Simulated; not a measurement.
The Am⁸⁰⁺ ion in the configuration [Ne] 3s2 3p3 (high spin). Theory: scalar-relativistic Kohn-Sham, r2SCAN, spin-polarised, spherical densities, finite nucleus (computed with the in-house radial solver).

```
Z 95
configuration [Ne] 3s2 3p3 4s0 3d0
relativity scalar-relativistic
functional r2scan,r2scan
spin polarised
nucleus finite rms 5.9048 fm
c 137.035999084
```

Wanted: the radial spin density.

The curve integrates to 3 unpaired electrons, held by 3p (+3). Its largest value, 27.6 electrons/bohr, lies near r = 0.13 bohr. Regions of the opposite sign are negligible.

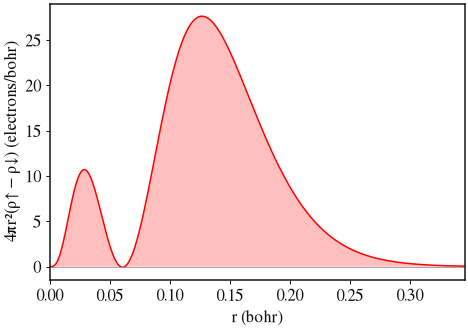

The run behind this took 0.09 s (wall time) on one thread (processor not recorded).
